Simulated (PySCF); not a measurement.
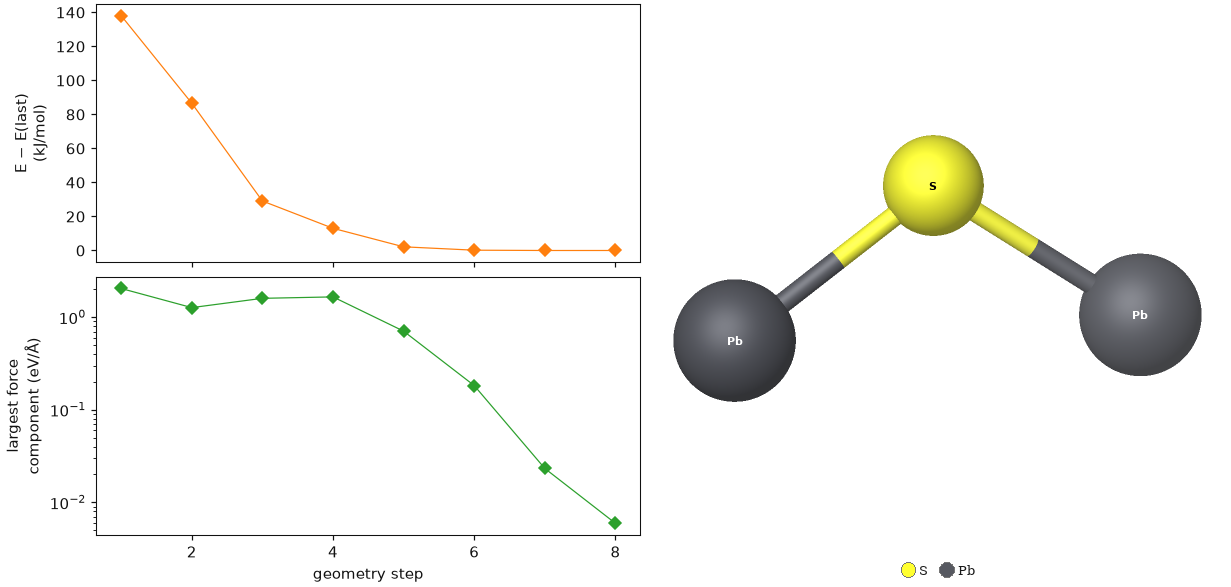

Beside the plot: the molecule at the start.

History of a geometry optimisation. The start has point group C2v, which is kept. A held symmetry can leave a saddle point.

System: Pb2S molecule.
Method: RKS-based PBE0, S def2-SVP, Pb def2-SVP with ECP60; non-relativistic Hamiltonian with scalar-relativistic core potentials; density fitting (PySCF 2.14.0).

How did the optimisation end?

Answer. The optimisation met its thresholds at geometry 8, counting the start as the first. The energy fell by about 140 kJ/mol from the first step to the last. The largest force component goes from about 2 eV/Å at the start to 6 × 10⁻³ eV/Å at the end.

The PySCF run behind this (3 atoms in its input) took 8.4 s of wall time on 4 threads (processor not recorded).
